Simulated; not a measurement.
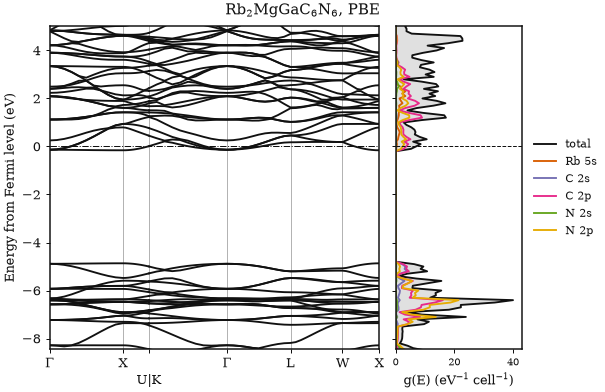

Band structure and density of states of Rb₂MgGaC₆N₆, space group Fm-3m (No. 225), 16 atoms in the cell. Level of theory: DFT PBE, scalar-relativistic, plane waves, PAW, no spin polarisation, 6×6×6 k mesh, 420 eV cutoff, Gaussian smearing of 0.1 eV. Energies are counted from the Fermi level. The partial curves are projected on Löwdin-orthogonalised atomic shells; they sum to less than the total at higher energies, where shells without a projector contribute.

A metal: 3 bands cross the Fermi level along this path. At X the nearest levels lie 0.16 eV below and 0.80 eV above the Fermi level. The density of states at the Fermi level isn't well fixed here: it changes fast, and within 0.3 eV it runs from 0 to 11 per eV and cell. The tallest peak in the window is at −6.4 eV; by projected weight it is N 2p (55 %) and C 2p (40 %).

The structure is an invented one, so it need not be a known or stable phase. The electron count is odd and the run has no spin polarisation, so a magnetic state may lie lower.

Run time: the PBE single point behind this (16 atoms in its input) took 48 s of wall time on one thread of AMD EPYC 9R45 (Zen 5), with a peak memory of 1.3 GiB. The host was shared, so the time is rough. The program was a development build.
